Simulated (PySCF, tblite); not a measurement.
# C₄H₁₂OSi: geometry, infrared bands and NMR shifts

Aim: predict the infrared bands and NMR shifts of C₄H₁₂OSi (`CC(C)(C)O[SiH3]`).

The runs use tblite 0.8.0 and PySCF 2.14.0, with density-fitted response routines of our own; the level of theory stands in each step. All values are computed, except where a source is named. Atoms count from 0, in the outputs and in this text.

**1. The molecule as given**

18 atoms, charge 0, multiplicity 1; geometry from: force field or distance geometry start.

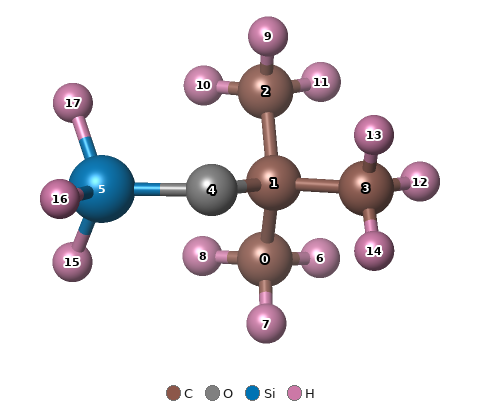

The starting geometry (carbon brown, oxygen grey, silicon blue, hydrogen pink), atoms numbered.

**2. Relaxing the molecule with GFN2-xTB**

The job: settings as JSON, then the geometry in Å.

```
{"job": {"kind": "relax", "xc": "GFN2-xTB", "basis": "xTB"}, "charge": 0, "multiplicity": 1}
C     -0.614700    -0.719900    -1.228600
C     -0.356000     0.200400    -0.030800
C     -0.648800    -0.534900     1.301700
C     -1.289900     1.419800    -0.131900
O      0.968700     0.752500    -0.036500
Si     2.371200    -0.127100     0.037600
H     -1.679200    -0.998300    -1.286300
H     -0.342700    -0.214800    -2.160600
H     -0.033500    -1.644800    -1.173400
H     -0.412700     0.097400     2.164200
H     -0.076800    -1.454200     1.395400
H     -1.720000    -0.809800     1.367000
H     -2.348800     1.118200    -0.106100
H     -1.114800     2.105500     0.705500
H     -1.098200     1.986200    -1.040600
H      2.439800    -1.068200    -1.090200
H      3.539500     0.795800    -0.008100
H      2.408100    -0.897500     1.309900
```

On the command line:

```
$ OMP_NUM_THREADS=1 python probes_run.py task.json out
```

This one command runs all jobs of the session in turn.

**Question.** This job is followed by: GFN2-xTB harmonic vibrations, gas phase; GIAO PBE0/pcSseg-1 NMR shielding, non-relativistic, gas phase. Predict these results of the whole session: strongest single infrared mode (GFN2-xTB); zero-point energy (GFN2-xTB); ¹³C shifts against TMS (PBE0/pcSseg-1, means over atoms taken as alike); ¹H shifts against TMS (PBE0/pcSseg-1, means over atoms taken as alike); ¹⁷O shifts against H2O (PBE0/pcSseg-1); ²⁹Si shifts against TMS (PBE0/pcSseg-1); surface potential, least and greatest.

As calculated:

| quantity | value |
| --- | --- |
| strongest single infrared mode (GFN2-xTB) | 2190 cm⁻¹, 428 km/mol |
| zero-point energy (GFN2-xTB) | 93.0 kcal/mol |
| ¹³C shifts against TMS (PBE0/pcSseg-1, means over atoms taken as alike) | 72.2, 32.3 ppm |
| ¹H shifts against TMS (PBE0/pcSseg-1, means over atoms taken as alike) | 4.94, 1.32 ppm |
| ¹⁷O shifts against H2O (PBE0/pcSseg-1) | 60.4 ppm |
| ²⁹Si shifts against TMS (PBE0/pcSseg-1) | -53.4 ppm |
| surface potential, least and greatest | -1.18 V and 1.02 V |

In words: Relaxing lowered the energy by 0.188 eV in 41 steps; the close pair that moved most is O4–Si5, from 1.657 to 1.610 Å. No mode is imaginary among the 48: a minimum at this level. The strongest single mode, at 2190 cm⁻¹, moves mainly H17 and H15. Unscaled tight-binding wavenumbers are off by several per cent, some by more. Its intensities can rank the bands wrongly. The most deshielded carbon is C1 (fully substituted sp3 carbon bonded to O), at 72.2 ppm: deshielded by the electronegative neighbour. At PBE0/pcSseg-1: The largest span, 116 ppm, is at Si5, where the paramagnetic term is -478 ppm.

Wall time with 18 atoms in the input: PBE0/pcSseg-1 NMR shielding in PySCF, 54 s, on one thread of Arm Neoverse N1. The hosts were shared, so the times are rough.
